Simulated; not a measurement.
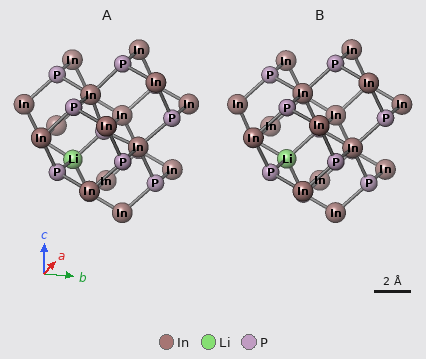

Two geometries of a defect cell of composition In$_{30}$Li$_{2}$P$_{32}$, drawn at one scale. One is the start of a relaxation, the other its converged end. The picture is a ball-and-stick view of the atoms within 5.8 Å of the atom that moves most (axes of the cell of the calculation (origin shifted)), seen from a free direction.

Theory: DFT, PBEsol, PAW, plane waves. Set-up: plane-wave cutoff 420 eV; k-point mesh 1 × 1 × 1; mesh shifted by (0.25, 0.25, 0.25); collinear spin; atoms relaxed in a fixed cell; force threshold 0.03 eV/Å; at most 80 steps.

Q: Which one is relaxed?

A: Structure A is the relaxed one. A P atom moves most: 0.19 Å along [−1 −1 −1]. Largest moves by element: P 0.19 Å, In 0.13 Å, Li 0.06 Å. The cell stays as it was. Among the contacts that change: Li–P 2.530 → 2.403 Å, Li–P 2.570 → 2.467 Å, Li–P 2.547 → 2.466 Å, In–P 2.498 → 2.556 Å. Bond angles that change, for instance: P–In–P 109.6° → 115.5°, P–In–P 109.8° → 115.5°, In–P–In 109.1° → 104.5°. The energy falls by 0.698 eV per cell of the calculation in 3 geometry steps. The largest force component goes from 1 to 0.014 eV/Å. The program noted that the starting moments weren't kept. The run took 4.9 s on 1 × NVIDIA GB200 with 8 threads of Arm Neoverse-V2, peak memory 2.1 GiB.
